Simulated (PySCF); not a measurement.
**NMR shielding calculation, with input and output: CH₈N₂Si**

The run: NMR shielding calculation of CH₈N₂Si, SMILES NC[SiH2]N. Method and program: GIAO PBE0/pcSseg-1 NMR shielding, non-relativistic, gas phase (PySCF 2.14.0).

The geometry comes from this level: GFN2-xTB, NEB image 6 of 0 to 8. It belongs to a series of runs on one base structure; here: NEB image 6 of 0 to 8. Figures and captions count atoms from 1; the log counts them from 0 in places.

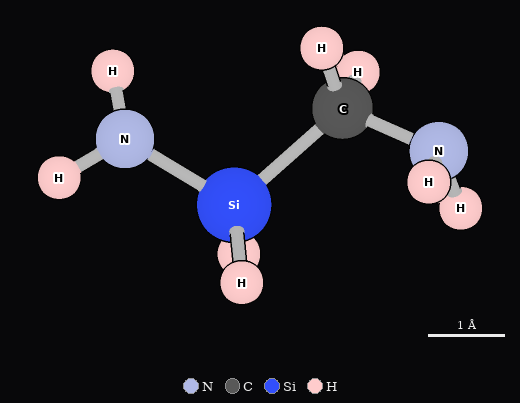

The structure (ball-and-stick view, seen on its broad side).

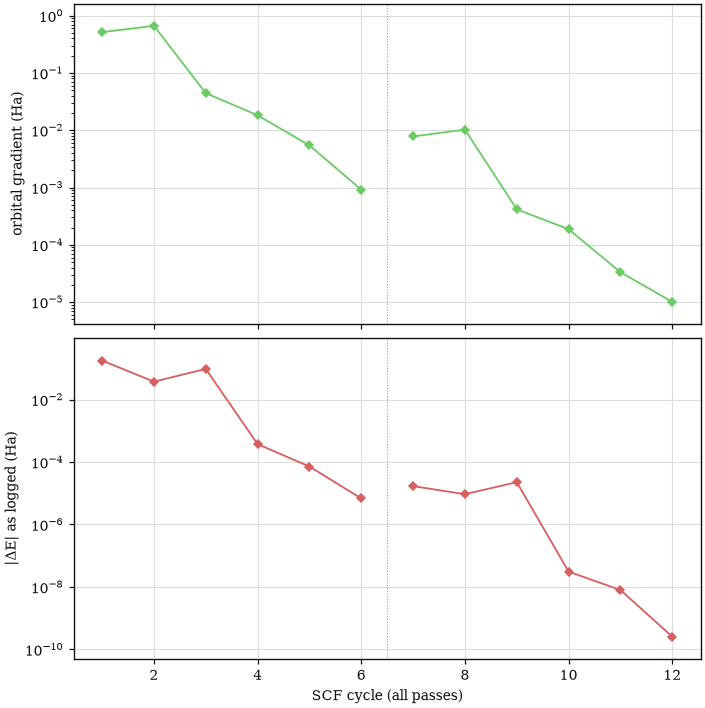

Convergence of the self-consistent field: orbital gradient and size of the energy change against the SCF cycle. The dotted line marks the change from a coarse to the final integration grid. The first 6 cycles use a coarse grid, the final grid takes over at cycle 7, and the field converges after 12 cycles in all.

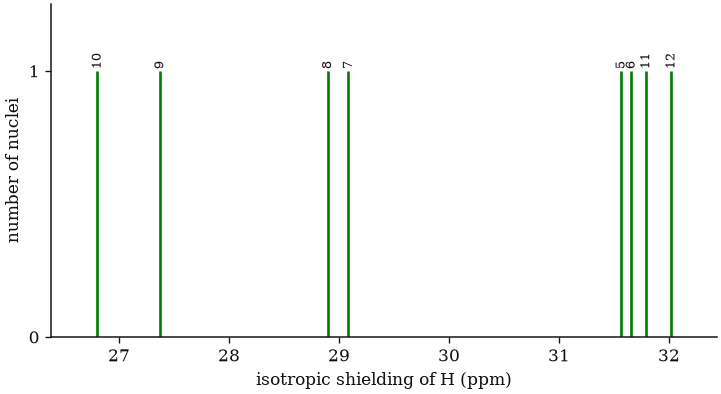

Isotropic shieldings of the hydrogen nuclei in this fixed geometry, labelled by atom number; shielding grows to the right, so chemical shift grows to the left. The least shielded is H10 (26.8 ppm), the most shielded H12 (32.0 ppm).

The input and output of the run follow.

### Input
```
{"job": {"kind": "nmr", "xc": "PBE0", "basis": "pcSseg-1", "pop": false}, "charge": 0, "multiplicity": 1}
N     -2.092800     0.360400     0.086300
C     -0.800900     0.010800     0.681700
Si     0.594900    -0.325400    -0.582400
N      2.047500     0.214800     0.164500
H     -2.388700    -0.380800    -0.541900
H     -1.987600     1.200400    -0.473900
H     -0.520900     0.835100     1.342000
H     -0.977900    -0.858000     1.321800
H      0.447600     0.528100    -1.766400
H      0.541300    -1.739900    -0.999100
H      2.898700     0.211700    -0.373100
H      2.240000    -0.057900     1.114600
```

The first line tells a small driver script what to run in PySCF; the rest is the geometry in Å.

Run as:
```bash
OMP_NUM_THREADS=1 python <driver script> task.json out
```

### Log
```
coarse grid: 9800 points
cycle   1  E = -441.5182189986  dE =  1.780e-01  |g| = 5.144e-01  |ddm| = 2.916e+00
cycle   2  E = -441.4807028401  dE =  3.752e-02  |g| = 6.653e-01  |ddm| = 1.042e+00
cycle   3  E = -441.5766517895  dE = -9.595e-02  |g| = 4.451e-02  |ddm| = 6.310e-01
cycle   4  E = -441.5770273462  dE = -3.756e-04  |g| = 1.821e-02  |ddm| = 5.270e-02
cycle   5  E = -441.5770991049  dE = -7.176e-05  |g| = 5.449e-03  |ddm| = 1.857e-02
cycle   6  E = -441.5771059301  dE = -6.825e-06  |g| = 9.160e-04  |ddm| = 5.108e-03
final grid: 88096 points
cycle   7  E = -441.5934239181  dE = -1.693e-05  |g| = 7.791e-03  |ddm| = 1.612e-02
cycle   8  E = -441.5934145949  dE =  9.323e-06  |g| = 1.026e-02  |ddm| = 1.410e-02
cycle   9  E = -441.5934372980  dE = -2.270e-05  |g| = 4.163e-04  |ddm| = 8.019e-03
cycle  10  E = -441.5934373289  dE = -3.092e-08  |g| = 1.871e-04  |ddm| = 4.769e-04
cycle  11  E = -441.5934373369  dE = -7.958e-09  |g| = 3.328e-05  |ddm| = 1.597e-04
cycle  12  E = -441.5934373371  dE = -2.557e-10  |g| = 1.007e-05  |ddm| = 4.669e-05
converged SCF energy = -441.5934373371

GIAO shielding tensors (ppm)
atom      isotropic    diamagn.    paramagn.     s11        s22        s33       span
  0 N      244.325     313.942     -69.617    208.261    245.459    279.256     70.995
  1 C      153.214     251.178     -97.964    127.708    147.100    184.834     57.126
  2 Si     380.617     880.329    -499.712    340.602    363.287    437.962     97.359
  3 N      261.633     316.517     -54.884    225.743    259.767    299.390     73.647
  4 H       31.565      31.232       0.333     24.497     29.683     40.515     16.018
  5 H       31.656      31.618       0.038     24.523     29.854     40.592     16.069
  6 H       29.085      31.460      -2.375     24.293     29.355     33.607      9.315
  7 H       28.897      30.860      -1.964     24.353     28.842     33.496      9.143
  8 H       27.371      30.533      -3.162     24.313     26.297     31.504      7.190
  9 H       26.802      29.885      -3.084     23.503     25.188     31.714      8.211
 10 H       31.789      29.742       2.047     24.049     27.292     44.026     19.977
 11 H       32.018      31.429       0.590     24.502     28.953     42.599     18.097
```

### Summary

| quantity | value |
| --- | --- |
| outcome | converged |
| total energy | −441.593437 hartree |
| HOMO | −6.28 eV |
| LUMO | 0.60 eV |
| dipole moment | 1.82 D |
| isotropic shielding, N | 244.3 to 261.6 ppm |
| isotropic shielding, C | 153.2 ppm |
| isotropic shielding, Si | 380.6 ppm |
| isotropic shielding, H | 26.8 to 32.0 ppm |
| hardware | 1 CPU thread, shared host |
| wall time | 19 s |
| peak memory | 0.56 GiB |

Hardware used: one thread of Intel Xeon at 2.5 GHz. The machine was shared with other jobs.
